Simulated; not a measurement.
## Single-point calculation, with input and output: GeH$_{3}$

The run: single-point calculation of GeH$_{3}$, multiplicity 2. Method and program: wB97M-V/def2-TZVPP, UKS.

The geometry was optimised with PBE0/def2-SVP.

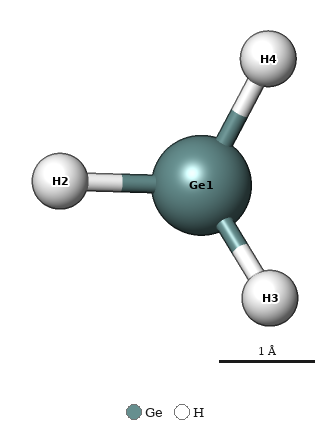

*The structure as given in the input (ball-and-stick view, seen on its broad side; atoms are numbered from 1 in the order of the input). Sticks mark near contacts.*

### Key numbers

| quantity | value |
| --- | --- |
| outcome | converged |
| total energy | −2078.615192 hartree |
| basis functions | 90 |
| ⟨S²⟩ | 0.751 |
| SCF solution under orbital rotations | stable |
| hardware | 1 thread of Arm Neoverse V2, 24 GiB of memory available, shared host |
| wall time | 6 s |
| peak memory | 0.23 GiB |

### The input
```yaml
crystal:
  periodic: [false, false, false]
  atoms:
    - {symbol: Ge, position_ang: [-0.008288, -0.028875, 0.004858]}
    - {symbol: H, position_ang: [1.170321, -0.750742, 0.687985]}
    - {symbol: H, position_ang: [-1.252598, -0.013467, 0.914990]}
    - {symbol: H, position_ang: [-0.329235, -0.662216, -1.363633]}
basis:
  gaussian: {orbitals: def2-TZVPP}
total_charge: 0
magnetization: {spin_polarized: true, initial_magnetization: 1}
hamiltonian: {xc: {name: wB97M-V}}
```

Run as:
```bash
dft run molecule.yaml --threads 1 --pin off --max-ram 3480MiB --events-out events.jsonl --progress --plain --runs-dir runs
```

### Output
```
Functional definition: wB97M-V
  name "wB97M-V"
  parameter omega = 0.3/bohr
  parameter cx = 0.15
  parameter cx01 = 1.007
  parameter cx10 = 0.259
  parameter css00 = 0.443
  parameter css04 = -1.437
  parameter css10 = -4.535
  parameter css20 = -3.390
  parameter css43 = 4.278
  parameter cos00 = 1.000
  parameter cos10 = 1.358
  parameter cos20 = 2.924
  parameter cos21 = -8.812
  parameter cos60 = -1.390
  parameter cos61 = 9.142
  parameter b = 6.0
  parameter c = 0.01
  gx(w, u) = 1 - cx + cx01*u + cx10*w
  gss(w, u) = css00 + css04*u^4 + css10*w + css20*w^2 + css43*w^4*u^3
  gos(w, u) = cos00 + cos10*w + (cos20 + cos21*u)*w^2 + (cos60 + cos61*u)*w^6
  exchange = spin_sum(e_x_unif_sr(omega)*gx(b97_w, b97_u_x)) + cx*exact_x_sr(omega) + exact_x_lr(omega)
  correlation = spin_sum(e_c_pw_mod_same_spin*gss(b97_w, b97_u_same))
      + integral(e_c_pw_mod_opposite_spin*gos(b97_w_opposite, b97_u_opposite)) + vv10(b, c)
563 factors; their error is unknown
127 factors; integrals over basis functions are off by at most 2.7e-5 eV
mean field evaluation 1: about -56561.5725 eV, gradient 1.0e1 eV
mean field evaluation 2: about -56561.7281 eV, gradient 9.0e0 eV
mean field evaluation 4: about -56561.8379 eV, gradient 2.0e-1 eV
mean field evaluation 8: about -56562.0008 eV, gradient 7.1e-3 eV
mean field -56562.00080348 eV, -2078.6151904268 hartree, gradient 8.3e-5 eV, S^2 0.751242; 0 other end points of the search recorded, 0 dependent functions left out
reference -56562.00083728 eV, -2078.6151916688 hartree; 18, 17 occupied and 72, 73 virtual orbitals, 563 factors
Total energy: -56562.00083728 eV, -2078.6151916688 hartree
```
